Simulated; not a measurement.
```yaml
crystal:
  lattice:
    - [7.87379, 0.00000, 0.00000]
    - [0.00000, 0.00000, -7.87379]
    - [0.00000, 7.87379, 0.00000]
  atoms:
    - { symbol: Zr, position: [0.00000, 0.50000, 0.00000] }
    - { symbol: Zr, position: [0.50000, 0.50000, 0.50000] }
    - { symbol: Zr, position: [0.50000, 0.00000, 0.00000] }
    - { symbol: Zr, position: [0.00000, 0.00000, 0.50000] }
    - { symbol: H, position: [0.75000, 0.75000, 0.25000] }
    - { symbol: H, position: [0.25000, 0.75000, 0.75000] }
    - { symbol: H, position: [0.25000, 0.25000, 0.25000] }
    - { symbol: H, position: [0.75000, 0.25000, 0.75000] }
    - { symbol: Cl, position: [0.37496, 0.87496, 0.37496] }
    - { symbol: Cl, position: [0.87496, 0.87496, 0.87496] }
    - { symbol: Cl, position: [0.87496, 0.37496, 0.37496] }
    - { symbol: Cl, position: [0.37496, 0.37496, 0.87496] }
    - { symbol: Cl, position: [0.12504, 0.87496, 0.12504] }
    - { symbol: Cl, position: [0.62504, 0.87496, 0.62504] }
    - { symbol: Cl, position: [0.62504, 0.37496, 0.12504] }
    - { symbol: Cl, position: [0.12504, 0.37496, 0.62504] }
    - { symbol: Cl, position: [0.37496, 0.62504, 0.12504] }
    - { symbol: Cl, position: [0.87496, 0.62504, 0.62504] }
    - { symbol: Cl, position: [0.87496, 0.12504, 0.12504] }
    - { symbol: Cl, position: [0.37496, 0.12504, 0.62504] }
    - { symbol: Cl, position: [0.12504, 0.62504, 0.37496] }
    - { symbol: Cl, position: [0.62504, 0.62504, 0.87496] }
    - { symbol: Cl, position: [0.62504, 0.12504, 0.37496] }
    - { symbol: Cl, position: [0.12504, 0.12504, 0.87496] }
```

Space group F-43m; a structure generated by program, which may or may not match a known phase; spin-polarised.

Theory: DFT PBE, scalar-relativistic, plane waves, PAW.

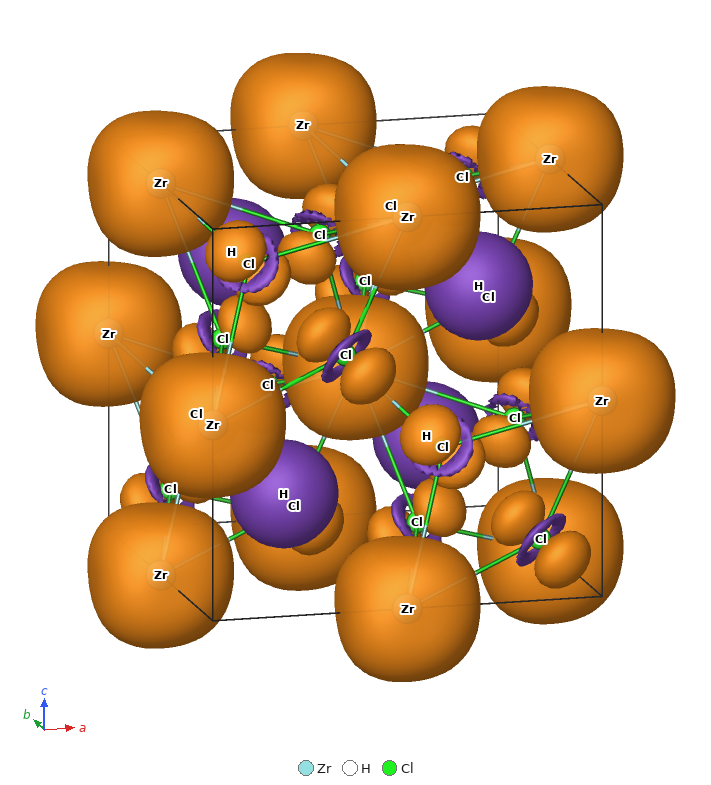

ZrHCl4. Isosurfaces of the spin density at +0.015 (orange) and −0.015 e/Å³ (purple), seen slightly off an axis. Sticks mark near contacts.

Core electrons are frozen (PAW), and the valence fields are smoothed inside the atomic spheres.

**Where is the spin, and how is it ordered?**

The largest spin moments sit on Zr: +0.6 μB (×4); H: −0.3 μB (×4) in one cell of 24 atoms, with smaller moments on other sites: Cl (up to +0.05 μB): ferrimagnetic (opposed moments on unlike sites) in this solution. The cell of the calculation (6 atoms) carries 0.7 μB of net spin moment.

Cost: the PBE cell relaxation behind this (6 atoms in its input) took 1.9 min on one thread of Arm Neoverse V2, with a peak memory of 0.46 GiB. Launch command: `dft run input.yaml --threads 1 --pin off --max-ram 2560MiB --backend cpu --events-out ev --progress --plain --runs-dir out`. The host was shared with other jobs. The program was a development build.
